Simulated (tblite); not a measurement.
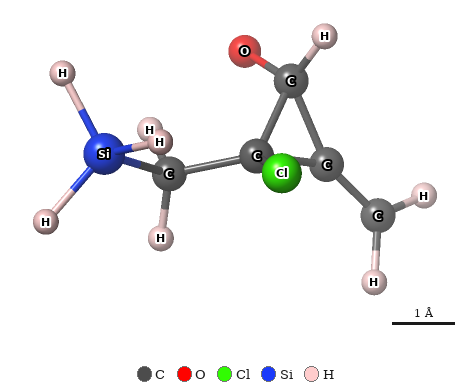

*The starting structure (ball-and-stick view, seen at a tilt).*

Geometry relaxation, with input and output: C5H8ClOSi (part 1 of 4)

C5H8ClOSi, multiplicity 2, computed with GFN2-xTB geometry optimisation, gas phase (tblite 0.8.0).

It belongs to a series of runs on one base structure; here: H removed from O.

**Input file**
```
{"job": {"kind": "relax", "xc": "GFN2-xTB", "basis": "xTB"}, "charge": 0, "multiplicity": 2}
C     -2.773100    -0.591000     0.013600
C     -1.609100     0.007400    -0.144400
C     -0.760200     1.194200    -0.434700
O     -0.797200     2.140500     0.598600
C     -0.128200    -0.131800    -0.091400
Cl     0.606400    -1.111500    -1.391200
C      0.633700    -0.095500     1.183600
Si     2.444900    -0.294400     0.751100
H     -3.727300    -0.085900    -0.114400
H     -2.784100    -1.657900     0.291300
H     -0.616500     1.535700    -1.479200
H      0.485400     0.911200     1.666900
H      0.288600    -0.872200     1.913700
H      3.085900     1.030300     0.834100
H      2.534500    -0.672900    -0.669000
H      3.108900    -1.297100     1.594800
```

The first line tells a small driver script what to run in tblite; the rest is the geometry in Å.

Hardware: 1 CPU thread, shared host.

Launch command:
```bash
OMP_NUM_THREADS=1 python <driver script> task.json out
```

**Output**
```
step      E/eV     max force
  0    -678.88731    4.574
  1    -679.49268    1.823
  2    -679.65197    3.044
  3    -679.79926    1.098
  4    -679.91116    0.936
  5    -679.99451    1.300
  6    -680.05003    0.973
  7    -680.10917    0.765
  8    -680.15689    0.627
  9    -680.21017    0.697
 10    -680.24935    0.649
 11    -680.29449    0.559
 12    -680.34534    0.704
 13    -680.37054    0.547
 14    -680.39459    0.407
 15    -680.40603    0.361
 16    -680.42027    0.392
 17    -680.43343    0.422
 18    -680.44409    0.256
 19    -680.45265    0.302
 20    -680.46225    0.348
 21    -680.47279    0.357
 22    -680.48263    0.301
 23    -680.48986    0.197
 24    -680.49541    0.218
 25    -680.50184    0.273
 26    -680.51029    0.352
 27    -680.51911    0.298
 28    -680.52686    0.258
 29    -680.53371    0.227
 30    -680.53953    0.201
 31    -680.54668    0.226
 32    -680.55654    0.271
 33    -680.56938    0.293
 34    -680.58490    0.391
 35    -680.60337    0.471
 36    -680.62450    0.621
 37    -680.63347    0.721
 38    -680.66753    0.489
 39    -680.71316    0.516
 40    -680.75690    0.819
 41    -680.78085    1.014
 42    -680.81609    0.646
 43    -680.84122    0.777
 44    -680.86228    0.563
 45    -680.87881    0.426
 46    -680.90391    0.414
 47    -680.93013    0.419
 48    -680.95527    0.432
 49    -680.99220    0.554
 50    -681.03743    0.510
 51    -681.07595    0.702
 52    -681.09050    1.114
 53    -681.11797    0.438
 54    -681.13788    0.462
 55    -681.17881    0.361
 56    -681.20306    0.376
 57    -681.22887    0.458
 58    -681.24733    0.348
 59    -681.25991    0.309
 60    -681.26733    0.308
 61    -681.27582    0.246
 62    -681.28631    0.274
 63    -681.29590    0.317
 64    -681.31014    0.321
 65    -681.32152    0.351
 66    -681.32994    0.371
 67    -681.33729    0.285
 68    -681.34456    0.237
 69    -681.35039    0.208
 70    -681.35392    0.136
 71    -681.35603    0.154
 72    -681.35798    0.143
 73    -681.36046    0.162
 74    -681.36410    0.175
 75    -681.36803    0.175
 76    -681.37210    0.187
 77    -681.37580    0.155
 78    -681.37874    0.136
 79    -681.38130    0.128
 80    -681.38405    0.143
 81    -681.38708    0.148
 82    -681.38993    0.118
 83    -681.39242    0.135
 84    -681.39498    0.123
 85    -681.39778    0.099
 86    -681.40017    0.112
 87    -681.40199    0.115
 88    -681.40387    0.111
 89    -681.40617    0.111
 90    -681.40878    0.130
 91    -681.41118    0.169
 92    -681.41341    0.191
 93    -681.41553    0.196
 94    -681.41793    0.142
 95    -681.42004    0.115
 96    -681.42114    0.081
 97    -681.42194    0.071
 98    -681.42283    0.072
 99    -681.42376    0.091
100    -681.42485    0.097
101    -681.42598    0.092
102    -681.42715    0.111
103    -681.42836    0.098
104    -681.42978    0.091
105    -681.43167    0.126
106    -681.43423    0.134
107    -681.43780    0.177
108    -681.44220    0.235
109    -681.44673    0.275
110    -681.45181    0.385
111    -681.45978    0.344
112    -681.46844    0.301
113    -681.48092    0.332
114    -681.49371    0.282
115    -681.50000    0.170
116    -681.50262    0.160
117    -681.50448    0.120
118    -681.50704    0.102
119    -681.50922    0.134
120    -681.51133    0.092
121    -681.51232    0.091
122    -681.51296    0.068
123    -681.51362    0.068
124    -681.51457    0.085
125    -681.51567    0.110
126    -681.51674    0.092
127    -681.51747    0.056
128    -681.51787    0.039
129    -681.51811    0.033
130    -681.51830    0.035
131    -681.51844    0.033
132    -681.51857    0.027
133    -681.51872    0.036
134    -681.51888    0.033
135    -681.51899    0.023
136    -681.51907    0.019
137    -681.51914    0.023
138    -681.51921    0.023
139    -681.51926    0.017
140    -681.51928    0.009
```

**Trajectory as extended XYZ (Å, eV, eV/Å), 50 of the 141 frames kept, from step=0 to step=140**
```
16
Properties=species:S:1:pos:R:3:forces:R:3 step=0 energy=-678.88731
C    -2.7731   -0.5910    0.0136    0.5710   0.1040  -0.0020
C    -1.6091    0.0074   -0.1444    0.3680  -1.4520   0.1300
C    -0.7602    1.1942   -0.4347   -0.3550   4.1850   1.8120
O    -0.7972    2.1405    0.5986    0.1590  -2.3680  -3.4630
C    -0.1282   -0.1318   -0.0914   -0.9890  -1.0710   0.3520
Cl    0.6064   -1.1115   -1.3912   -2.1100   0.0750  -0.4960
C     0.6337   -0.0955    1.1836   -0.1940  -0.2180   1.3070
Si    2.4449   -0.2944    0.7511    1.5700   0.2970  -0.0160
H    -3.7273   -0.0859   -0.1144    0.3390  -0.1580   0.0360
H    -2.7841   -1.6579    0.2913   -0.0890   0.6980  -0.1700
H    -0.6165    1.5357   -1.4792   -0.3690   0.1500   0.5970
H     0.4854    0.9112    1.6669   -0.0960  -0.9840  -0.3990
H     0.2886   -0.8722    1.9137    0.1370   0.5200  -0.6270
H     3.0859    1.0303    0.8341   -0.0290  -0.1900   0.1720
H     2.5345   -0.6729   -0.6690    1.2340   0.2610   0.7930
H     3.1089   -1.2971    1.5948   -0.1480   0.1500  -0.0270
16
Properties=species:S:1:pos:R:3:forces:R:3 step=3 energy=-679.79926
C    -2.7531   -0.5847    0.0126   -0.3980  -0.2110   0.0440
C    -1.5805   -0.0470   -0.1406    0.3540   0.5150   0.0040
C    -0.7878    1.2944   -0.4161   -0.6060  -0.9150   0.0400
O    -0.7895    2.1169    0.5095    0.0870   0.9620   0.1200
C    -0.1669   -0.1863   -0.0635    0.2770  -0.3210   0.2060
Cl    0.4980   -1.1035   -1.4153   -0.8720   0.0700  -0.2500
C     0.6428   -0.1088    1.2029    0.3080  -0.3140  -0.5060
Si    2.4988   -0.2817    0.7551   -0.0230   0.0650   0.2000
H    -3.7074   -0.0916   -0.1140    0.2740   0.0720  -0.0840
H    -2.7902   -1.6319    0.2855   -0.1190  -0.0030   0.0490
H    -0.6350    1.5467   -1.4560   -0.1510   0.2000  -0.4140
H     0.4772    0.8719    1.6557   -0.1500  -0.1460   0.0030
H     0.2892   -0.8612    1.8985    0.0050  -0.1950   0.1470
H     3.0903    1.0312    0.8458    0.2220   0.3220   0.2260
H     2.6011   -0.6623   -0.6347    0.7110  -0.0290   0.0210
H     3.1053   -1.2933    1.5982    0.0820  -0.0740   0.1930
16
Properties=species:S:1:pos:R:3:forces:R:3 step=6 energy=-680.05003
C    -2.7431   -0.5888    0.0131    0.1360   0.0890   0.0190
C    -1.5682   -0.0276   -0.1226   -0.4160   0.5060   0.4070
C    -0.8736    1.2912   -0.4177   -0.2160   0.9120   0.2620
O    -0.7755    2.1903    0.4559    0.0010  -0.5990  -0.4700
C    -0.1634   -0.2606   -0.0333   -0.1160  -0.0130  -0.2840
Cl    0.3413   -1.0940   -1.4634    0.3390  -0.1430  -0.1790
C     0.6770   -0.1504    1.1783   -0.1500  -0.0800   0.1080
Si    2.5380   -0.2650    0.7763    0.1180   0.0050  -0.0490
H    -3.6739   -0.0791   -0.1270   -0.0830   0.2100  -0.1470
H    -2.8079   -1.6245    0.2900   -0.0030  -0.2040   0.0900
H    -0.6701    1.5632   -1.4669   -0.2470  -0.3590   0.0430
H     0.4572    0.8230    1.6427    0.0100  -0.0950  -0.1530
H     0.2979   -0.8768    1.9017    0.2920  -0.2340   0.0420
H     3.1179    1.0667    0.8822    0.0610   0.0520   0.2090
H     2.7256   -0.6600   -0.6107    0.1930  -0.0720  -0.0600
H     3.1132   -1.2987    1.6250    0.0810   0.0250   0.1630
16
Properties=species:S:1:pos:R:3:forces:R:3 step=9 energy=-680.21017
C    -2.7354   -0.5826    0.0213    0.0680   0.3330   0.0730
C    -1.5828    0.0557   -0.0520    0.0530  -0.5050  -0.2260
C    -1.0133    1.3820   -0.4270   -0.2600   0.1430  -0.1420
O    -0.7527    2.2454    0.3887    0.1020   0.5200   0.4530
C    -0.1867   -0.3565   -0.0331   -0.1810  -0.3820   0.2180
Cl    0.2260   -1.1040   -1.5334    0.4250  -0.0580   0.3040
C     0.6936   -0.2091    1.1505   -0.0180  -0.0290  -0.2950
Si    2.5945   -0.2493    0.7913   -0.0930  -0.1060  -0.0620
H    -3.6473   -0.0399   -0.1605   -0.1120  -0.0750   0.0650
H    -2.8229   -1.6308    0.3030    0.1660   0.4000  -0.1350
H    -0.7498    1.5255   -1.4839   -0.3200  -0.1460  -0.2050
H     0.4367    0.7590    1.6054    0.0220   0.0260  -0.1340
H     0.3561   -0.9319    1.9092    0.3310  -0.1120  -0.1710
H     3.1540    1.1064    0.9551   -0.1270  -0.2910   0.1180
H     2.8884   -0.6662   -0.5884   -0.0790   0.0450   0.1420
H     3.1340   -1.2947    1.6773    0.0210   0.2380  -0.0020
16
Properties=species:S:1:pos:R:3:forces:R:3 step=11 energy=-680.29449
C    -2.7371   -0.5619    0.0296   -0.1690   0.1090   0.0150
C    -1.5832    0.0659   -0.0394    0.2630   0.1450  -0.4700
C    -1.0647    1.4337   -0.4283   -0.0430  -0.5340   0.1600
O    -0.7419    2.2707    0.3903   -0.0710   0.3030  -0.0560
C    -0.2112   -0.3975   -0.0308    0.1570  -0.3630   0.2510
Cl    0.2458   -1.1153   -1.5333    0.2200  -0.0180   0.3420
C     0.6900   -0.2257    1.1295    0.1640  -0.0120  -0.1590
Si    2.6029   -0.2532    0.7884   -0.2560  -0.0550   0.0280
H    -3.6515   -0.0296   -0.1679   -0.1010  -0.0370   0.1460
H    -2.8149   -1.6124    0.2998    0.0980   0.3420  -0.1320
H    -0.7960    1.4958   -1.5001   -0.3350   0.2020   0.0850
H     0.4346    0.7452    1.5836   -0.0120  -0.0570  -0.1120
H     0.4006   -0.9590    1.9011    0.2280   0.0110  -0.2070
H     3.1550    1.0970    0.9850   -0.1120  -0.2170   0.0820
H     2.9215   -0.6674   -0.5777   -0.0550   0.0130   0.0110
H     3.1426   -1.2773    1.6936    0.0250   0.1680   0.0150
16
Properties=species:S:1:pos:R:3:forces:R:3 step=14 energy=-680.39459
C    -2.7418   -0.5179    0.0329   -0.0050  -0.0200  -0.1320
C    -1.5726    0.0788   -0.0722    0.1010  -0.0580   0.1570
C    -1.0966    1.4462   -0.4126    0.1520   0.0030  -0.0980
O    -0.7502    2.2989    0.3809   -0.1710  -0.1180  -0.2150
C    -0.2226   -0.4688   -0.0134   -0.0530  -0.0270  -0.0140
Cl    0.3234   -1.1358   -1.4878    0.0410  -0.1940  -0.0820
C     0.6974   -0.2347    1.1061   -0.0390  -0.0280   0.0970
Si    2.5829   -0.2667    0.7819    0.1600  -0.0180  -0.0620
H    -3.6758   -0.0203   -0.1534    0.0080   0.1560   0.1430
H    -2.7933   -1.5643    0.2814   -0.0230  -0.0580  -0.0460
H    -0.8762    1.4939   -1.4983   -0.1480   0.3780   0.0330
H     0.4331    0.7327    1.5518   -0.0690  -0.0200   0.0320
H     0.4701   -0.9822    1.8720    0.0340  -0.0320   0.1420
H     3.1374    1.0591    1.0192   -0.0200   0.0940   0.0560
H     2.9242   -0.6691   -0.5741    0.0080  -0.0300  -0.0890
H     3.1528   -1.2409    1.7090    0.0260  -0.0290   0.0760
16
Properties=species:S:1:pos:R:3:forces:R:3 step=17 energy=-680.43343
C    -2.7379   -0.5016    0.0172    0.0340  -0.0390   0.0490
C    -1.5553    0.0796   -0.0631   -0.0540  -0.1540  -0.0380
C    -1.1162    1.4500   -0.4221   -0.0460   0.0440  -0.1650
O    -0.7722    2.3215    0.3380    0.0380   0.1670   0.3860
C    -0.2294   -0.5273    0.0003    0.1020   0.1150  -0.0550
Cl    0.3157   -1.1710   -1.4909    0.0230  -0.1820   0.0180
C     0.7080   -0.2559    1.1034   -0.0290  -0.0730  -0.0260
Si    2.6054   -0.2692    0.7783    0.0010   0.0070   0.0230
H    -3.6738    0.0109   -0.1297    0.1300   0.1120   0.0610
H    -2.7936   -1.5486    0.2667   -0.0690  -0.0330  -0.0720
H    -0.9455    1.5509   -1.5017   -0.1240   0.0390  -0.3420
H     0.4171    0.7082    1.5384    0.0060  -0.0170   0.0480
H     0.5090   -1.0005    1.8803    0.0260  -0.0160   0.1340
H     3.1339    1.0649    1.0525   -0.0350   0.0210  -0.0130
H     2.9635   -0.6729   -0.5775   -0.0270   0.0110   0.0080
H     3.1636   -1.2300    1.7336    0.0210  -0.0010  -0.0150
16
Properties=species:S:1:pos:R:3:forces:R:3 step=20 energy=-680.46225
C    -2.7339   -0.4922    0.0118    0.1220   0.0260   0.0750
C    -1.5414    0.0720   -0.0714    0.1130   0.1690  -0.2830
C    -1.1262    1.4663   -0.4377   -0.1440   0.0780   0.0870
O    -0.7922    2.3312    0.3428   -0.0090  -0.2320  -0.1180
C    -0.2212   -0.5480   -0.0037    0.0860   0.0610  -0.0600
Cl    0.3413   -1.2286   -1.4790   -0.0840  -0.1110   0.1260
C     0.7100   -0.2757    1.1046    0.0710   0.0170   0.0390
Si    2.6145   -0.2731    0.7760   -0.0750   0.0290   0.0630
H    -3.6589    0.0510   -0.0994    0.1580   0.0250   0.0010
H    -2.8020   -1.5426    0.2439   -0.1000  -0.0090  -0.0390
H    -1.0179    1.6014   -1.5373   -0.0770  -0.0470   0.1910
H     0.4086    0.6905    1.5349    0.0440  -0.0960   0.0310
H     0.5441   -1.0147    1.9014   -0.0760   0.0510  -0.0720
H     3.1213    1.0665    1.0729   -0.0280  -0.0050  -0.0600
H     2.9712   -0.6754   -0.5839   -0.0200   0.0410   0.0890
H     3.1750   -1.2196    1.7477    0.0190   0.0020  -0.0710
16
Properties=species:S:1:pos:R:3:forces:R:3 step=23 energy=-680.48986
C    -2.7087   -0.4821    0.0155   -0.0070   0.0010  -0.0840
C    -1.5150    0.0714   -0.1174    0.0670  -0.0100   0.1460
C    -1.1522    1.4822   -0.4526   -0.0700  -0.0490   0.0770
O    -0.8102    2.3199    0.3493    0.0340  -0.0240  -0.1060
C    -0.1977   -0.5522   -0.0147   -0.0540  -0.0160  -0.0330
Cl    0.3487   -1.3049   -1.4505    0.0380  -0.1800   0.0030
C     0.7191   -0.2911    1.1090   -0.0730   0.0610  -0.0480
Si    2.6143   -0.2720    0.7835    0.0320   0.0150   0.0140
H    -3.6162    0.0930   -0.0687    0.0670   0.0190  -0.0580
H    -2.8250   -1.5367    0.2150    0.0630   0.0810   0.0250
H    -1.0937    1.6485   -1.5507   -0.0250   0.0340   0.1700
H     0.4073    0.6645    1.5419    0.0100   0.0900   0.0410
H     0.5578   -1.0195    1.9140   -0.1250  -0.0810  -0.1290
H     3.1044    1.0699    1.0781    0.0100   0.0670  -0.0430
H     2.9712   -0.6697   -0.5753   -0.0120   0.0330   0.0420
H     3.1883   -1.2124    1.7474    0.0440  -0.0410  -0.0180
16
Properties=species:S:1:pos:R:3:forces:R:3 step=26 energy=-680.51029
C    -2.6851   -0.4672    0.0023   -0.0580  -0.0230  -0.0570
C    -1.4831    0.0674   -0.1351   -0.1220  -0.1090   0.0960
C    -1.1889    1.4893   -0.4541    0.1840   0.0470   0.0390
O    -0.8213    2.3185    0.3379    0.1010   0.2300   0.2470
C    -0.1833   -0.5731   -0.0273    0.0920  -0.0210  -0.0260
Cl    0.3611   -1.4113   -1.4197   -0.0180  -0.1230   0.0980
C     0.7196   -0.2987    1.1044    0.0240  -0.0030   0.0030
Si    2.6197   -0.2676    0.7945   -0.0120   0.0420   0.0490
H    -3.5693    0.1398   -0.0502   -0.0850   0.0540  -0.1160
H    -2.8327   -1.5147    0.1916    0.0730  -0.0760   0.0480
H    -1.1834    1.7015   -1.5369   -0.1110  -0.0500  -0.1350
H     0.4053    0.6512    1.5499   -0.0310   0.0320  -0.0450
H     0.5565   -1.0410    1.8980   -0.0850  -0.0460  -0.1200
H     3.0902    1.0834    1.0815    0.0190   0.0500  -0.0240
H     2.9771   -0.6593   -0.5612    0.0070   0.0100  -0.0520
H     3.2100   -1.2092    1.7479    0.0220  -0.0160  -0.0040
```

Timing: the GFN2-xTB geometry optimisation behind this (16 atoms in its input) took 1.3 s (wall time) on one thread of Arm Neoverse V1, with a peak memory of 0.18 GiB. The machine was shared, so the time is rough.
